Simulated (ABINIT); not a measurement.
## Phonon calculation, with input and output: GdO (part 1 of 3)

The run: phonon calculation of GdO (P-6m2, 2 atoms in the cell). Method and program: Kohn-Sham DFT of a periodic cell, PBEsol, DFT+U, unnamed-code PAW PBE default generated set, frozen core (ABINIT 10.8.3).

The structure was built on a prototype by a generator; it need not be a known phase. The run did not end well.

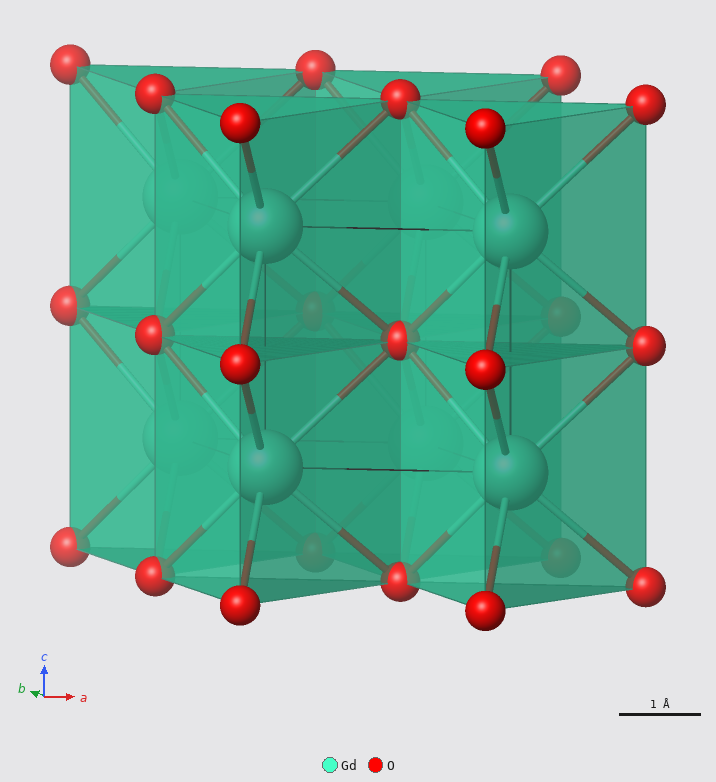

The input geometry (polyhedral view of the cell of the calculation, seen slightly off an axis; polyhedra are completed across the faces of the cell). An atom can appear more than once, as a periodic image.

### The input
```
ndtset 2

pp_dirpath "./"
pseudos "Gd.GGA_PBE-dft.xml, O.GGA_PBE-dft.xml"

acell 3*1.0 Angstrom
rprim
     3.1132995800     0.0000000000     0.0000000000
    -1.5566497900     2.6961965200     0.0000000000
     0.0000000000     0.0000000000     3.0384261400
ntypat 2
znucl 64 8
natom 2
typat 1 2
xred
            0.0            0.0            0.0
            2/3            1/3            1/2

ecut 380.959407 eV
pawecutdg 28.0
pawxcdev 0

ngkpt 8 8 8
nshiftk 1
shiftk 0.0 0.0 0.0

ixc -116133

nband 25
occopt 3
tsmear 0.00183747

nsppol 2
spinat
     0.0000000000     0.0000000000     7.0000000000
     0.0000000000     0.0000000000     0.0000000000

usepawu 1
lpawu 3 -1
upawu 5.0 0.0 eV
jpawu 0.0 0.0 eV
dmatpuopt 3

nstep 80
nline 1
npulayit 2

prteig 0
prtebands 0
prtwf 0
prtden 0
prtpot 0

kptopt1 1
tolvrs1 1.0e-11
prtwf1 1
tolwfr1 1.0e-14
nbdbuf1 4
nline1 6

rfphon2 1
rfatpol2 1 2
rfdir2 1 1 1
getwfk2 1
kptopt2 2
nqpt2 1
qpt2 0.0 0.0 0.0
tolvrs2 1.0e-7
```

Hardware: 1 thread of Intel Xeon (Granite Rapids), 32 GiB of memory available, shared host.

Launched with:
```bash
abinit run.abi > log 2>&1
```

### The program's output
```
.Version 10.8.3 of ABINIT
 DATASET    1 : space group P-6 m 2 (#187); Bravais hP (primitive hexag.)
================================================================================
 Values of the parameters that define the memory need for DATASET  1.
     intxc =       0    ionmov =       0      iscf =      17    lmnmax =      40
     lnmax =      10     mgfft =      20  mpssoang =       4    mqgrid =    3001
     natom =       2  nloc_mem =       2    nspden =       2   nspinor =       1
    nsppol =       2      nsym =      12    n1xccc =       1    ntypat =       2
    occopt =       3   xclevel =       2
       mpw =         439          nfft =        8000          nkpt =          50
 PAW method is used; the additional fine FFT grid is defined by:
   mgfftf=        30    nfftf =     27000
================================================================================
================================================================================

 DATASET    2 : space group P-6 m 2 (#187); Bravais hP (primitive hexag.)
================================================================================
 Values of the parameters that define the memory need for DATASET  2 (RF).
     intxc =       0      iscf =       7    lmnmax =      40     lnmax =      10
     mgfft =      20  mpssoang =       4    mqgrid =    3001     natom =       2
  nloc_mem =       2    nspden =       2   nspinor =       1    nsppol =       2
      nsym =      12    n1xccc =       1    ntypat =       2    occopt =       3
   xclevel =       2
      nfft =        8000          nkpt =         260
================================================================================
================================================================================

--------------------------------------------------------------------------------
------------- Echo of variables that govern the present computation ------------
--------------------------------------------------------------------------------
 -outvars: echo values of preprocessed input variables --------
            acell      1.8897261259E+00  1.8897261259E+00  1.8897261259E+00 Bohr
              amu      1.57250000E+02  1.59994000E+01
        dmatpuopt           3
             ecut      1.40000000E+01 Hartree
           getwfk1          0
           getwfk2          1
             iscf1         17
             iscf2          7
                       outvar_i_n : Printing only first  50 k-points.
              ixc     -116133
           jdtset        1    2
                       outvar_i_n : Printing only first  50 k-points.
           kptopt1          1
           kptopt2          2
         kptrlatt        8    0    0      0    8    0      0    0    8
          kptrlen      4.59343461E+01
            lpawu           3      -1
            natom           2
            nband1         25
            nband2         25
           nbdbuf1          4
           nbdbuf2          2
           ndtset           2
            ngfft          20      20      20
          ngfftdg          30      30      30
             nkpt1         50
             nkpt2        260
            nline1          6
            nline2          1
         npulayit           2
             nqpt1          0
             nqpt2          1
           nspden           2
           nsppol           2
            nstep          80
             nsym          12
           ntypat           2
                       prtocc : prtvol=0, do not print more k-points.
                       1.000000  1.000000  1.000000  1.000000  1.000000  1.000000
                       1.000000  1.000000  1.000000  1.000000  1.000000  1.000000
                       0.000000  0.000000  0.000000  0.000000  0.000000  0.000000
                       0.000000  0.000000  0.000000  0.000000  0.000000  0.000000
                       0.000000
                       1.000000  1.000000  1.000000  1.000000  1.000000  1.000000
                       1.000000  1.000000  1.000000  1.000000  1.000000  1.000000
                       0.000000  0.000000  0.000000  0.000000  0.000000  0.000000
                       0.000000  0.000000  0.000000  0.000000  0.000000  0.000000
                       0.000000
                       1.000000  1.000000  1.000000  1.000000  1.000000  1.000000
                       1.000000  1.000000  1.000000  1.000000  1.000000  1.000000
                       0.000000  0.000000  0.000000  0.000000  0.000000  0.000000
                       0.000000  0.000000  0.000000  0.000000  0.000000  0.000000
                       0.000000
                       1.000000  1.000000  1.000000  1.000000  1.000000  1.000000
                       1.000000  1.000000  1.000000  1.000000  1.000000  1.000000
                       0.000000  0.000000  0.000000  0.000000  0.000000  0.000000
                       0.000000  0.000000  0.000000  0.000000  0.000000  0.000000
                       0.000000
                       1.000000  1.000000  1.000000  1.000000  1.000000  1.000000
                       1.000000  1.000000  1.000000  1.000000  1.000000  1.000000
                       0.000000  0.000000  0.000000  0.000000  0.000000  0.000000
                       0.000000  0.000000  0.000000  0.000000  0.000000  0.000000
                       0.000000
                       1.000000  1.000000  1.000000  1.000000  1.000000  1.000000
                       1.000000  1.000000  1.000000  1.000000  1.000000  1.000000
                       0.000000  0.000000  0.000000  0.000000  0.000000  0.000000
                       0.000000  0.000000  0.000000  0.000000  0.000000  0.000000
                       0.000000
                       1.000000  1.000000  1.000000  1.000000  1.000000  1.000000
                       1.000000  1.000000  1.000000  1.000000  1.000000  1.000000
                       0.000000  0.000000  0.000000  0.000000  0.000000  0.000000
                       0.000000  0.000000  0.000000  0.000000  0.000000  0.000000
                       0.000000
                       1.000000  1.000000  1.000000  1.000000  1.000000  1.000000
                       1.000000  1.000000  1.000000  1.000000  1.000000  1.000000
                       0.000000  0.000000  0.000000  0.000000  0.000000  0.000000
                       0.000000  0.000000  0.000000  0.000000  0.000000  0.000000
                       0.000000
                       1.000000  1.000000  1.000000  1.000000  1.000000  1.000000
                       1.000000  1.000000  1.000000  1.000000  1.000000  1.000000
                       0.000000  0.000000  0.000000  0.000000  0.000000  0.000000
                       0.000000  0.000000  0.000000  0.000000  0.000000  0.000000
                       0.000000
                       1.000000  1.000000  1.000000  1.000000  1.000000  1.000000
                       1.000000  1.000000  1.000000  1.000000  1.000000  1.000000
                       0.000000  0.000000  0.000000  0.000000  0.000000  0.000000
                       0.000000  0.000000  0.000000  0.000000  0.000000  0.000000
                       0.000000
                       1.000000  1.000000  1.000000  1.000000  1.000000  1.000000
                       1.000000  1.000000  1.000000  1.000000  1.000000  1.000000
                       0.000000  0.000000  0.000000  0.000000  0.000000  0.000000
                       0.000000  0.000000  0.000000  0.000000  0.000000  0.000000
                       0.000000
                       1.000000  1.000000  1.000000  1.000000  1.000000  1.000000
                       1.000000  1.000000  1.000000  1.000000  1.000000  1.000000
                       0.000000  0.000000  0.000000  0.000000  0.000000  0.000000
                       0.000000  0.000000  0.000000  0.000000  0.000000  0.000000
                       0.000000
                       1.000000  1.000000  1.000000  1.000000  1.000000  1.000000
                       1.000000  1.000000  1.000000  1.000000  1.000000  1.000000
                       0.000000  0.000000  0.000000  0.000000  0.000000  0.000000
                       0.000000  0.000000  0.000000  0.000000  0.000000  0.000000
                       0.000000
                       1.000000  1.000000  1.000000  1.000000  1.000000  1.000000
                       1.000000  1.000000  1.000000  1.000000  1.000000  1.000000
                       0.000000  0.000000  0.000000  0.000000  0.000000  0.000000
                       0.000000  0.000000  0.000000  0.000000  0.000000  0.000000
                       0.000000
                       1.000000  1.000000  1.000000  1.000000  1.000000  1.000000
                       1.000000  1.000000  1.000000  1.000000  1.000000  1.000000
                       0.000000  0.000000  0.000000  0.000000  0.000000  0.000000
                       0.000000  0.000000  0.000000  0.000000  0.000000  0.000000
                       0.000000
                       1.000000  1.000000  1.000000  1.000000  1.000000  1.000000
                       1.000000  1.000000  1.000000  1.000000  1.000000  1.000000
                       0.000000  0.000000  0.000000  0.000000  0.000000  0.000000
                       0.000000  0.000000  0.000000  0.000000  0.000000  0.000000
                       0.000000
                       1.000000  1.000000  1.000000  1.000000  1.000000  1.000000
                       1.000000  1.000000  1.000000  1.000000  1.000000  1.000000
                       0.000000  0.000000  0.000000  0.000000  0.000000  0.000000
                       0.000000  0.000000  0.000000  0.000000  0.000000  0.000000
                       0.000000
                       1.000000  1.000000  1.000000  1.000000  1.000000  1.000000
                       1.000000  1.000000  1.000000  1.000000  1.000000  1.000000
                       0.000000  0.000000  0.000000  0.000000  0.000000  0.000000
                       0.000000  0.000000  0.000000  0.000000  0.000000  0.000000
                       0.000000
                       1.000000  1.000000  1.000000  1.000000  1.000000  1.000000
                       1.000000  1.000000  1.000000  1.000000  1.000000  1.000000
                       0.000000  0.000000  0.000000  0.000000  0.000000  0.000000
                       0.000000  0.000000  0.000000  0.000000  0.000000  0.000000
                       0.000000
                       1.000000  1.000000  1.000000  1.000000  1.000000  1.000000
                       1.000000  1.000000  1.000000  1.000000  1.000000  1.000000
                       0.000000  0.000000  0.000000  0.000000  0.000000  0.000000
                       0.000000  0.000000  0.000000  0.000000  0.000000  0.000000
                       0.000000
                       1.000000  1.000000  1.000000  1.000000  1.000000  1.000000
                       1.000000  1.000000  1.000000  1.000000  1.000000  1.000000
                       0.000000  0.000000  0.000000  0.000000  0.000000  0.000000
                       0.000000  0.000000  0.000000  0.000000  0.000000  0.000000
                       0.000000
                       1.000000  1.000000  1.000000  1.000000  1.000000  1.000000
                       1.000000  1.000000  1.000000  1.000000  1.000000  1.000000
                       0.000000  0.000000  0.000000  0.000000  0.000000  0.000000
                       0.000000  0.000000  0.000000  0.000000  0.000000  0.000000
                       0.000000
                       1.000000  1.000000  1.000000  1.000000  1.000000  1.000000
                       1.000000  1.000000  1.000000  1.000000  1.000000  1.000000
                       0.000000  0.000000  0.000000  0.000000  0.000000  0.000000
                       0.000000  0.000000  0.000000  0.000000  0.000000  0.000000
                       0.000000
                       1.000000  1.000000  1.000000  1.000000  1.000000  1.000000
                       1.000000  1.000000  1.000000  1.000000  1.000000  1.000000
                       0.000000  0.000000  0.000000  0.000000  0.000000  0.000000
                       0.000000  0.000000  0.000000  0.000000  0.000000  0.000000
                       0.000000
                       1.000000  1.000000  1.000000  1.000000  1.000000  1.000000
                       1.000000  1.000000  1.000000  1.000000  1.000000  1.000000
                       0.000000  0.000000  0.000000  0.000000  0.000000  0.000000
                       0.000000  0.000000  0.000000  0.000000  0.000000  0.000000
                       0.000000
                       1.000000  1.000000  1.000000  1.000000  1.000000  1.000000
                       1.000000  1.000000  1.000000  1.000000  1.000000  1.000000
                       0.000000  0.000000  0.000000  0.000000  0.000000  0.000000
                       0.000000  0.000000  0.000000  0.000000  0.000000  0.000000
                       0.000000
                       1.000000  1.000000  1.000000  1.000000  1.000000  1.000000
                       1.000000  1.000000  1.000000  1.000000  1.000000  1.000000
                       0.000000  0.000000  0.000000  0.000000  0.000000  0.000000
                       0.000000  0.000000  0.000000  0.000000  0.000000  0.000000
                       0.000000
                       1.000000  1.000000  1.000000  1.000000  1.000000  1.000000
                       1.000000  1.000000  1.000000  1.000000  1.000000  1.000000
                       0.000000  0.000000  0.000000  0.000000  0.000000  0.000000
                       0.000000  0.000000  0.000000  0.000000  0.000000  0.000000
                       0.000000
                       1.000000  1.000000  1.000000  1.000000  1.000000  1.000000
                       1.000000  1.000000  1.000000  1.000000  1.000000  1.000000
                       0.000000  0.000000  0.000000  0.000000  0.000000  0.000000
                       0.000000  0.000000  0.000000  0.000000  0.000000  0.000000
                       0.000000
                       1.000000  1.000000  1.000000  1.000000  1.000000  1.000000
                       1.000000  1.000000  1.000000  1.000000  1.000000  1.000000
                       0.000000  0.000000  0.000000  0.000000  0.000000  0.000000
                       0.000000  0.000000  0.000000  0.000000  0.000000  0.000000
                       0.000000
                       1.000000  1.000000  1.000000  1.000000  1.000000  1.000000
                       1.000000  1.000000  1.000000  1.000000  1.000000  1.000000
                       0.000000  0.000000  0.000000  0.000000  0.000000  0.000000
                       0.000000  0.000000  0.000000  0.000000  0.000000  0.000000
                       0.000000
                       1.000000  1.000000  1.000000  1.000000  1.000000  1.000000
                       1.000000  1.000000  1.000000  1.000000  1.000000  1.000000
                       0.000000  0.000000  0.000000  0.000000  0.000000  0.000000
                       0.000000  0.000000  0.000000  0.000000  0.000000  0.000000
                       0.000000
                       1.000000  1.000000  1.000000  1.000000  1.000000  1.000000
                       1.000000  1.000000  1.000000  1.000000  1.000000  1.000000
                       0.000000  0.000000  0.000000  0.000000  0.000000  0.000000
                       0.000000  0.000000  0.000000  0.000000  0.000000  0.000000
                       0.000000
                       1.000000  1.000000  1.000000  1.000000  1.000000  1.000000
                       1.000000  1.000000  1.000000  1.000000  1.000000  1.000000
                       0.000000  0.000000  0.000000  0.000000  0.000000  0.000000
                       0.000000  0.000000  0.000000  0.000000  0.000000  0.000000
                       0.000000
                       1.000000  1.000000  1.000000  1.000000  1.000000  1.000000
                       1.000000  1.000000  1.000000  1.000000  1.000000  1.000000
                       0.000000  0.000000  0.000000  0.000000  0.000000  0.000000
                       0.000000  0.000000  0.000000  0.000000  0.000000  0.000000
                       0.000000
                       1.000000  1.000000  1.000000  1.000000  1.000000  1.000000
                       1.000000  1.000000  1.000000  1.000000  1.000000  1.000000
                       0.000000  0.000000  0.000000  0.000000  0.000000  0.000000
                       0.000000  0.000000  0.000000  0.000000  0.000000  0.000000
                       0.000000
                       1.000000  1.000000  1.000000  1.000000  1.000000  1.000000
                       1.000000  1.000000  1.000000  1.000000  1.000000  1.000000
```

Time and hardware: the PBEsol+U phonon run behind this was stopped at its time limit after 35 min of wall time on one thread of Intel Xeon 6975P-C (Granite Rapids). The machine was shared with other jobs.
